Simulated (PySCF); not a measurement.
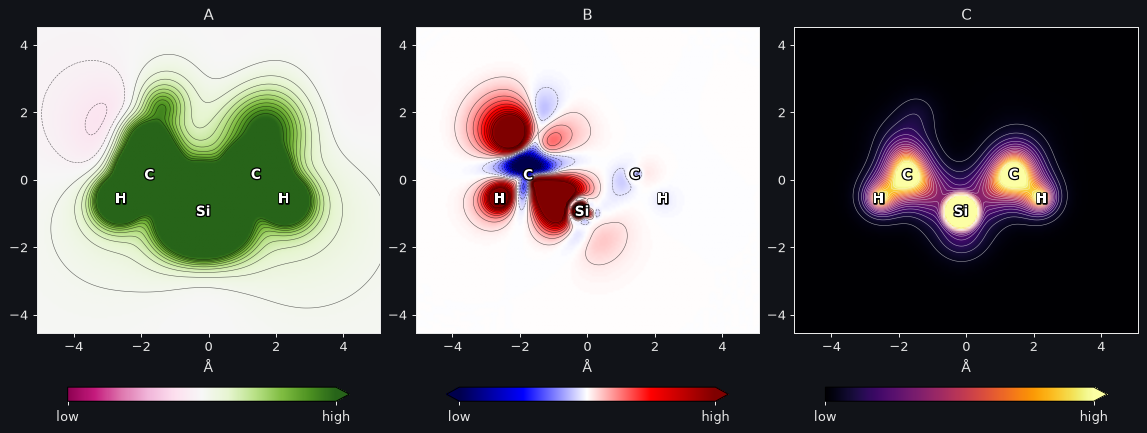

C3H13Si3 (doublet): 3 fields on the plane of atoms Si3, C4 and H13, with unlabelled colour scales.

Geometry: GFN2-xTB.

Theory: UKS B3LYP, pcH-1 on C H Si, non-relativistic, mean-field spin-orbit, GIAO in PySCF 2.14.0, density-fitted response routines.

**Match the panels to the quantities (electron density, electrostatic potential and spin density).**

Panel A: electrostatic potential (strongly positive close to the atoms and fading to about zero outside). Panel B: spin density (confined to the atoms that carry the unpaired spin). Panel C: electron density. From the grid: C–Si (1.90 Å): the density is about 0.88 e/Å³ at the midpoint. C–H (1.09 Å): the density is about 2 e/Å³ at the midpoint.

Time and hardware: the PySCF run behind this (19 atoms in its input) took 2 min of wall time on one thread of Arm Neoverse V2, with a peak memory of 1 GiB. The host was shared with other jobs, which can slow a run.
